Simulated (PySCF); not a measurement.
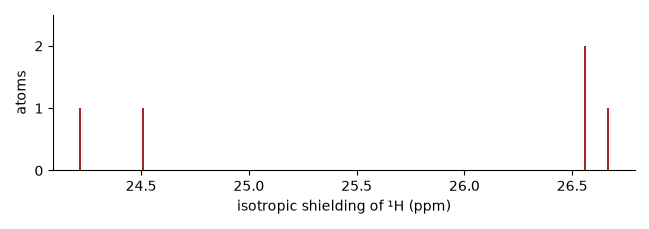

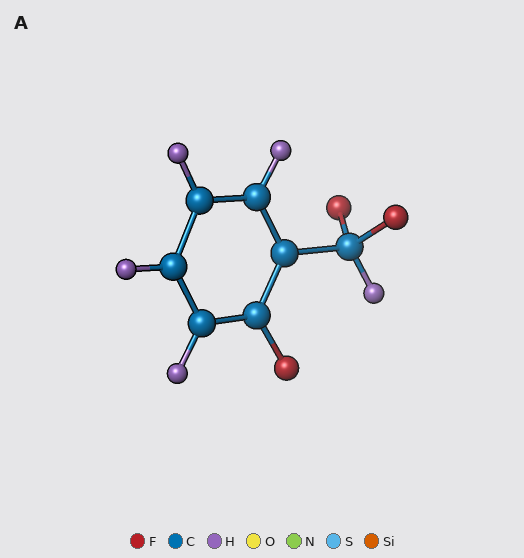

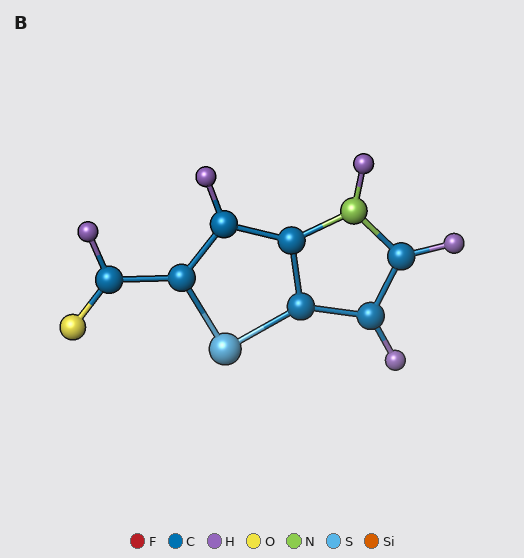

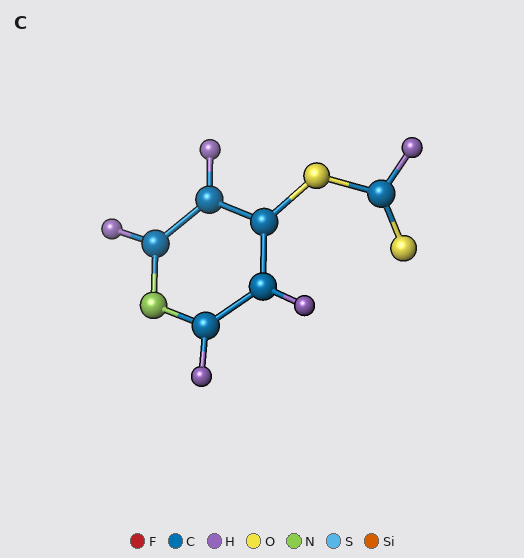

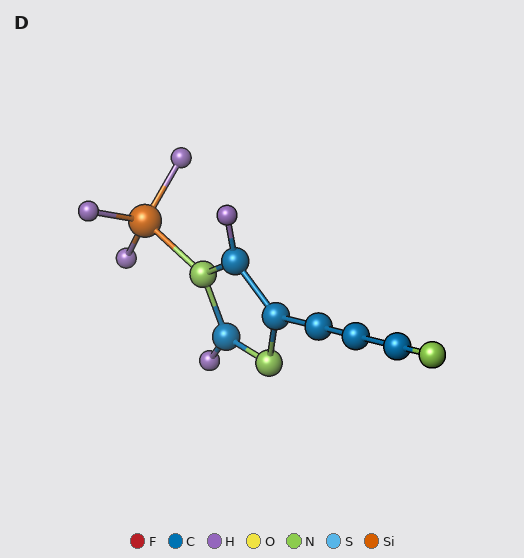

The sticks are computed shieldings of one of the molecules, for one fixed geometry (GFN2-xTB) with near-equal lines merged to their mean. Low shielding means a high chemical shift. Method: GIAO PBE0/pcSseg-1 NMR shielding, non-relativistic, gas phase (PySCF 2.14.0).

### Which molecule gives this pattern?

D, `N#CC#Cc1cn([SiH3])cn1`. Its 5 H atoms give lines at 24.21, 24.51, 26.56 (2 atoms), 26.67 ppm.

The geometry is semi-empirical. Around Si such bond lengths and angles can be off by a tenth of an ångström or more and by several degrees, and values that hang on the shape move with them.

Time and hardware: 4 timed runs behind this (PBE0/pcSseg-1 NMR shielding; inputs of 14 to 15 atoms) took 20 to 48 s of wall time each, on one thread (processor not recorded).
